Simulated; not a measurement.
**One shape, several levels: CH3CdCl (SMILES [CH3][Cd][Cl])**

Aim: a comparison of 6 runs (B2PLYP/def2-SVP, CAM-B3LYP/def2-SVP, PBE0/def2-SVP, SVWN5/def2-SVP, revPBE/def2-SVP, MP2/def2-SVP) of CH3CdCl. 

The results are computed with an electronic-structure code.

42 further runs of the same task are left out: 4 that didn't finish, 38 set aside as unsound or not needed. Runs told in other sessions of the task aren't counted.

## Step 1: The molecule

CH3CdCl: 6 atoms, total charge 0, spin state singlet. As SMILES, `[CH3][Cd][Cl]`. The Cd2–Cl3 distance was set to 4.126 Å, away from the relaxed value. At this shape a bond of the SMILES string is far longer than usual.

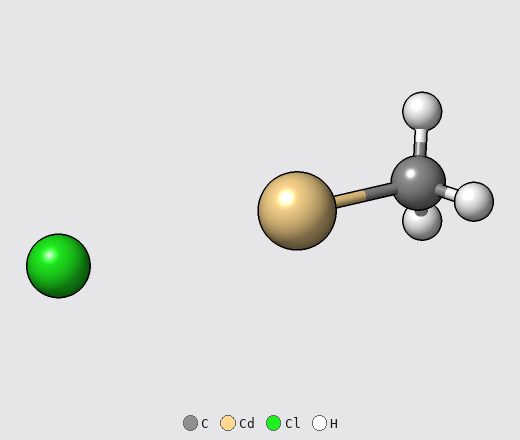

The structure, seen from a chosen angle (carbon grey, cadmium orange, chlorine green, hydrogen white).

## Step 2: The energy at B2PLYP/def2-SVP (core potential) (run 1)

The input, job.yaml:

```yaml
crystal:
  periodic: [false, false, false]
  atoms:
    - {symbol: C, position_ang: [-1.155954, 2.373527, -0.656817]}
    - {symbol: Cd, position_ang: [-0.264454, 0.545427, -0.159017]}
    - {symbol: Cl, position_ang: [1.492700, -3.056900, 0.821800]}
    - {symbol: H, position_ang: [-1.969454, 2.203927, -1.361917]}
    - {symbol: H, position_ang: [-1.550754, 2.845127, 0.242783]}
    - {symbol: H, position_ang: [-0.414854, 3.029927, -1.112517]}
basis:
  gaussian:
    orbitals: def2-SVP
accuracy: high
correlation:
  frozen_orbitals: {C: 1, Cd: 0, Cl: 5, H: 0}
output: {orbitals: {seedname: orbitals}}
hamiltonian:
  xc: {name: B2PLYP}
```

Started as:

```bash
$ dft run job.yaml --threads 1 --pin off --max-ram 2610MiB --events-out events.jsonl --progress --plain --runs-dir runs
```

Log:

```text
Warning: RAYON_NUM_THREADS=1 ignored (pool sized by the plan → 1); use --threads N
Functional definition: B2PLYP
  name "B2PLYP"
  parameter a = 0.53
  parameter c = 0.27
  exchange = (1 - a)*b88_x + a*exact_x
  correlation = (1 - c)*lyp_c + c*(mp2_os + mp2_ss)
1633 factors; integrals over basis functions are off by at most 1.1e-8 eV
mean field evaluation 1: about -18144.2583 eV, gradient 4.0e1 eV
mean field evaluation 2: about -18144.4910 eV, gradient 4.0e1 eV
mean field evaluation 4: about -18147.1862 eV, gradient 2.5e1 eV
mean field evaluation 8: about -18149.4256 eV, gradient 5.1e-1 eV
mean field evaluation 16: about -18149.4453 eV, gradient 5.0e-4 eV
mean field evaluation 32: about -18068.9493 eV, gradient 6.9e1 eV
mean field -18149.44529780 eV, -666.9798125584 hartree, gradient 9.0e-8 eV, S^2 0.000000; 0 other end points of the search recorded, 0 dependent functions left out; unrestricted orbitals would lower it
6 core orbitals not correlated: weight in the atoms' cores, before any rotation towards them, 1.000 or more for the frozen orbitals, at most 0.000 for the correlated occupied ones
reference -18149.44532264 eV, -666.9798134710 hartree; 17, 17 occupied and 55, 55 virtual orbitals, 1633 factors
second order -21.44359618 eV of doubles, -0.00000000 eV of singles
Total energy: -18155.23509361 eV, -667.1925836297 hartree
```

Wall time 9.9 s (1 thread of Arm Neoverse V2, shared host); peak memory 0.29 GiB.

## Step 3: The energy at CAM-B3LYP/def2-SVP (core potential) (run 2)

Edit job.yaml of step 2 so:

```diff
@@ -10,9 +10,5 @@
 basis:
-  gaussian:
-    orbitals: def2-SVP
+  gaussian: {orbitals: def2-SVP}
+hamiltonian: {xc: {name: CAM-B3LYP}}
 accuracy: high
-correlation:
-  frozen_orbitals: {C: 1, Cd: 0, Cl: 5, H: 0}
 output: {orbitals: {seedname: orbitals}}
-hamiltonian:
-  xc: {name: B2PLYP}
```

Started as:

```bash
$ dft run job.yaml --threads 1 --pin off --max-ram 2610MiB --events-out events.jsonl --progress --plain --runs-dir runs
```

Log:

```text
Warning: RAYON_NUM_THREADS=1 ignored (pool sized by the plan → 1); use --threads N
Functional definition: CAM-B3LYP
  name "CAM-B3LYP"
  parameter alpha = 0.19
  parameter beta = 0.46
  parameter omega = 0.33/bohr
  parameter ac = 0.81
  exchange = (1 - alpha - beta)*b88_x + beta*b88_x_sr(omega) + alpha*exact_x + beta*exact_x_lr(omega)
  correlation = (1 - ac)*vwn5_c + ac*lyp_c
1633 factors; integrals over basis functions are off by at most 1.1e-8 eV
375 factors; integrals over basis functions are off by at most 1.6e-9 eV
mean field evaluation 1: about -18158.4109 eV, gradient 4.3e1 eV
mean field evaluation 2: about -18094.8506 eV, gradient 1.4e2 eV
mean field evaluation 4: about -18162.0175 eV, gradient 2.4e1 eV
mean field evaluation 8: about -18164.1762 eV, gradient 1.2e0 eV
mean field evaluation 16: about -18164.1810 eV, gradient 2.2e-4 eV
mean field -18164.18097221 eV, -667.5213386045 hartree, gradient 8.6e-9 eV, S^2 0.000000; 0 other end points of the search recorded, 0 dependent functions left out
reference -18164.18099120 eV, -667.5213393025 hartree; 23, 23 occupied and 55, 55 virtual orbitals, 1633 factors
Total energy: -18164.18099120 eV, -667.5213393025 hartree
```

Wall time 8.4 s (1 thread of Arm Neoverse V2, shared host); peak memory 0.26 GiB.

Runs 3 to 4 aren't shown in full; the table further down has their settings and results.

## Step 4: The energy at revPBE/def2-SVP (core potential) (run 5)

The input, input.yaml:

```yaml
crystal:
  periodic: [false, false, false]
  atoms:
    - {symbol: C, position_ang: [-1.155954, 2.373527, -0.656817]}
    - {symbol: Cd, position_ang: [-0.264454, 0.545427, -0.159017]}
    - {symbol: Cl, position_ang: [1.492700, -3.056900, 0.821800]}
    - {symbol: H, position_ang: [-1.969454, 2.203927, -1.361917]}
    - {symbol: H, position_ang: [-1.550754, 2.845127, 0.242783]}
    - {symbol: H, position_ang: [-0.414854, 3.029927, -1.112517]}
basis:
  gaussian: {orbitals: def2-SVP}
hamiltonian: {xc: {name: revPBE}}
accuracy: high
output: {orbitals: {seedname: orbitals}}
```

Started as:

```bash
$ dft run input.yaml --threads 1 --pin off --max-ram 2610MiB --events-out events.jsonl --progress --plain --runs-dir runs
```

Log:

```text
Warning: RAYON_NUM_THREADS=1 ignored (pool sized by the plan → 1); use --threads N
Functional definition: revPBE
  name "revPBE"
  parameter kappa = 1.245
  parameter beta = 0.06672455060314922
  exchange = pbe_x(kappa = kappa, mu = beta*pi^2/3)
  correlation = pbe_c(beta = beta)
1633 factors; integrals over basis functions are off by at most 1.1e-8 eV
mean field evaluation 1: about -18151.7882 eV, gradient 6.5e1 eV
mean field evaluation 2: about -17941.7593 eV, gradient 1.5e2 eV
mean field evaluation 4: about -18162.2303 eV, gradient 2.0e1 eV
mean field evaluation 8: about -18164.6838 eV, gradient 6.3e0 eV
mean field evaluation 16: about -18164.8835 eV, gradient 3.8e-2 eV
mean field evaluation 32: about -18164.8836 eV, gradient 9.3e-8 eV
mean field -18164.88355653 eV, -667.5471581020 hartree, gradient 9.3e-8 eV, S^2 0.000000; 2 other end points of the search recorded, 0 dependent functions left out
reference -18164.88356115 eV, -667.5471582721 hartree; 23, 23 occupied and 55, 55 virtual orbitals, 1633 factors
Total energy: -18164.88356115 eV, -667.5471582721 hartree
```

It took 6.3 s on 1 thread of Arm Neoverse V2, shared host; peak memory 0.2 GiB.

## Step 5: The energy at MP2/def2-SVP (core potential) (run 6)

The input, molecule.yaml:

```yaml
basis:
  gaussian:
    orbitals: def2-SVP
crystal:
  periodic: [false, false, false]
  atoms:
    - {symbol: C, position_ang: [-1.155954, 2.373527, -0.656817]}
    - {symbol: Cd, position_ang: [-0.264454, 0.545427, -0.159017]}
    - {symbol: Cl, position_ang: [1.492700, -3.056900, 0.821800]}
    - {symbol: H, position_ang: [-1.969454, 2.203927, -1.361917]}
    - {symbol: H, position_ang: [-1.550754, 2.845127, 0.242783]}
    - {symbol: H, position_ang: [-0.414854, 3.029927, -1.112517]}
correlation:
  method: mp2
  frozen_orbitals: {C: 1, Cd: 0, Cl: 5, H: 0}
accuracy: high
```

Started as:

```bash
$ dft run molecule.yaml --threads 1 --pin off --max-ram 2610MiB --events-out events.jsonl --progress --plain --runs-dir runs
```

Log:

```text
Warning: RAYON_NUM_THREADS=1 ignored (pool sized by the plan → 1); use --threads N
Functional definition: HF
  name "HF"
  exchange = exact_x
  correlation = 0
1633 factors; integrals over basis functions are off by at most 1.1e-8 eV
mean field evaluation 1: about -18111.4582 eV, gradient 2.6e1 eV
mean field evaluation 2: about -18111.5501 eV, gradient 2.6e1 eV
mean field evaluation 4: about -18113.9044 eV, gradient 2.4e0 eV
mean field evaluation 8: about -18113.9564 eV, gradient 4.5e-1 eV
mean field evaluation 16: about -18113.9581 eV, gradient 3.8e-7 eV
mean field -18113.95810820 eV, -665.6756823947 hartree, gradient 1.1e-8 eV, S^2 0.000000; 0 other end points of the search recorded, 0 dependent functions left out; unrestricted orbitals would lower it
6 core orbitals not correlated: weight in the atoms' cores, before any rotation towards them, 1.000 or more for the frozen orbitals, at most 0.000 for the correlated occupied ones
reference -18113.95810820 eV, -665.6756823947 hartree; 17, 17 occupied and 55, 55 virtual orbitals, 1633 factors
second order -17.49465594 eV of doubles, -0.00000000 eV of singles
Total energy: -18131.45276414 eV, -666.3185991420 hartree
```

It took 1.8 s on 1 thread of Arm Neoverse V2, shared host; peak memory 0.19 GiB.

## Step 6: All runs side by side

| run | level | frozen core orbitals | energy (Eh) | HOMO energy (eV) | LUMO energy (eV) | HOMO–LUMO gap (eV) | wall time |
| --- | --- | --- | --- | --- | --- | --- | --- |
| 1 | B2PLYP/def2-SVP (core potential) | 6 | -667.192584 | -6.58 | -3.15 | 3.43 | 9.9 s |
| 2 | CAM-B3LYP/def2-SVP (core potential) | – | -667.521339 | -7.03 | -3.29 | 3.74 | 8.4 s |
| 3 | PBE0/def2-SVP (core potential) | – | -667.369044 | -5.83 | -4.06 | 1.77 | 7.2 s |
| 4 | SVWN5/def2-SVP (core potential) | – | -665.418964 | -4.85 | -4.81 | 0.04 | 3.3 s |
| 5 | revPBE/def2-SVP (core potential) | – | -667.547158 | -4.62 | -4.50 | 0.13 | 6.3 s |
| 6 | MP2/def2-SVP (core potential) | 6 | -666.318599 | – | – | – | 1.8 s |

## Step 7: Results

```
                                          quantity          value
                               run 6: total energy  -666.31860 Eh
run 6: correlation energy (6 core orbitals frozen)     -642.9 mEh
```

**Reading.** Over runs 1, 2, 3, 4, 5 the HOMO–LUMO gap runs from 0.04 eV (SVWN5/def2-SVP) to 3.74 eV (CAM-B3LYP/def2-SVP). Totals of different functionals can't be ranked against each other. In runs 1, 6 the log says that unrestricted orbitals would lower the reference, so the values rest on an unstable closed-shell determinant (other closed-shell runs at this shape may share the fault). In all runs a closed-shell determinant meets a far-stretched bond; if it breaks into open shells, such a determinant describes it badly, and no broken-symmetry solution was shown. All runs together took 37 s, the longest 9.9 s.
